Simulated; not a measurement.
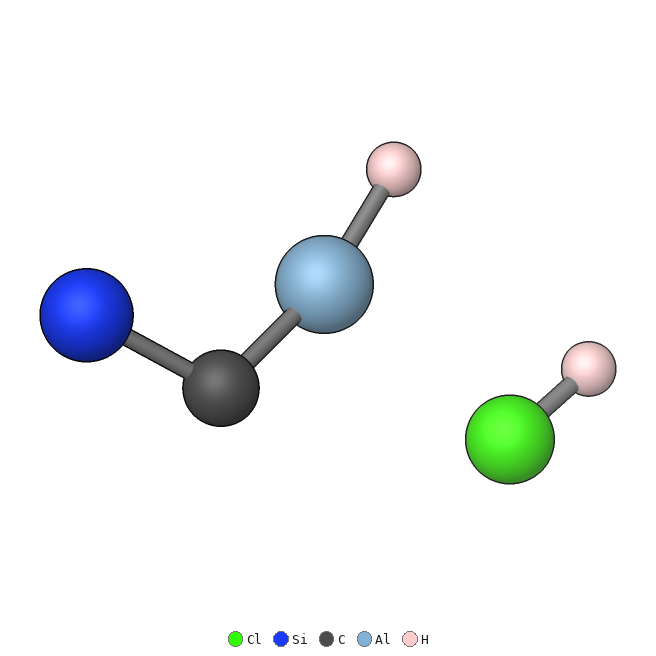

A ball-and-stick model of a molecule.

The computed structure is the end point of a PBE-D4/def2-SVP optimisation. No frequency run is at hand to confirm it as a minimum.

What does the picture show?

The species is CH2AlClSi. Judged by distances it falls into 2 fragments: HCl, CHAlSi. Coordination, clear cases only: 1 C bent.

Run time: the calculation behind this (6 atoms in its input) needed 37 s of wall time on 2 threads of Intel Xeon Platinum 8375C. The host was shared, and the program was a development build.
